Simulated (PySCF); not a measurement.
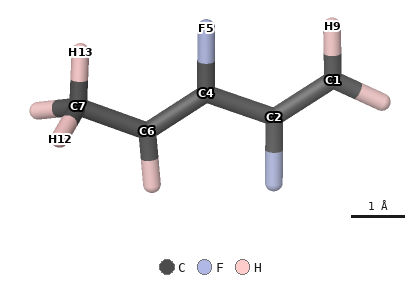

The structure (stick view, seen at a tilt; atoms are numbered from 1 in the order of the input).

**Core-level calculation, with input and output: C5H6F2**

System: C5H6F2.
Method: delta-SCF UKS SCAN, pcX-2 on the ionised atom, pcseg-1 elsewhere, non-relativistic (PySCF 2.14.0).

It belongs to a series of runs on one base structure; here: no relativity. Figures and captions count atoms from 1; the log counts them from 0 in places.

**What the program printed**
```
ground state, core basis on atom 0 (C), 159 functions
  cycle   1  E = -393.50535075  |g| = 6.33e-01
  cycle   2  E = -393.37581296  |g| = 9.95e-01
  cycle   3  E = -393.57891209  |g| = 1.77e-01
  cycle   4  E = -393.58700960  |g| = 4.50e-02
  cycle   5  E = -393.58742146  |g| = 2.29e-02
  cycle   6  E = -393.58752464  |g| = 5.38e-03
  cycle   7  E = -393.58752656  |g| = 3.20e-03
  cycle   8  E = -393.58752915  |g| = 1.35e-03
  cycle   9  E = -393.58753186  |g| = 2.80e-04
  E(ground) = -393.58992518 Eh
hole in C 1s of atom 0
  cycle   1  E = -382.34147453  |g| = 1.51e+00
[... 218 cycles left out ...]
  cycle   7  E = -382.89281821  |g| = 1.38e-02
  cycle   8  E = -382.89291118  |g| = 5.99e-03
  cycle   9  E = -382.89293184  |g| = 3.16e-03
  cycle  10  E = -382.89293905  |g| = 1.38e-03
  cycle  11  E = -382.89294466  |g| = 9.23e-04
  cycle  12  E = -382.89294882  |g| = 8.46e-04
  cycle  13  E = -382.89295118  |g| = 7.48e-04
  cycle  14  E = -382.89295597  |g| = 6.74e-04
  cycle  15  E = -382.89296505  |g| = 5.70e-04
  cycle  16  E = -382.89296762  |g| = 4.50e-04
  E(ion) = -382.89471228 Eh   <S^2> = 0.7721   hole on atom = 1.000   binding energy = 290.959 eV
```

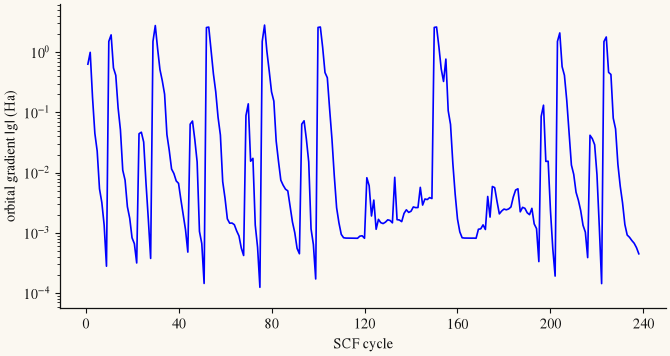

Convergence of the self-consistent field: orbital gradient |g| against the SCF cycle. All cycles printed in the log are drawn one after another.

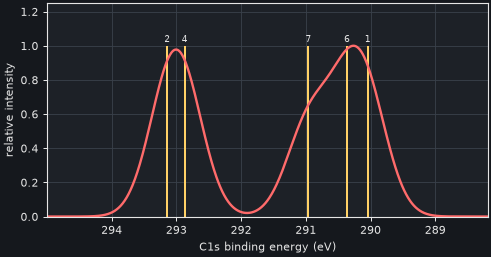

C1s binding energies by ΔSCF of the atoms computed, labelled by atom number, with a Gaussian envelope of 0.8 eV full width. They run from 290.04 eV (atom 1) to 293.14 eV (atom 2).

The run was set up as follows.

**Input file**
```
{"job": {"kind": "xps", "x2c": false}, "charge": 0, "multiplicity": 1}
C     -2.552841    -0.482600    -0.636893
C     -1.423006     0.224122    -0.596380
F     -1.347488     1.436547    -1.149954
C     -0.172358    -0.199332     0.028693
F     -0.246910    -1.414317     0.584558
C      0.958350     0.513437     0.070935
C      2.218517     0.068006     0.723803
H     -3.437954    -0.077960    -1.128299
H     -2.588531    -1.467434    -0.174672
H      0.924490     1.490826    -0.415240
H      3.058849     0.081009     0.010658
H      2.494879     0.748309     1.546816
H      2.124521    -0.946419     1.132903
```

The first line tells a small driver script what to run in PySCF; the rest is the geometry in Å.

Command:
```bash
OMP_NUM_THREADS=1 python <driver script> task.json out
```

**Key numbers**

```csv
quantity,value
outcome,converged
hardware,"1 CPU thread, shared host"
wall time,75 s
peak memory,0.6 GiB
```

**Notes**

The core-hole state is spin-contaminated.

Hardware: one thread of Arm Neoverse V1. The machine was shared with other jobs.
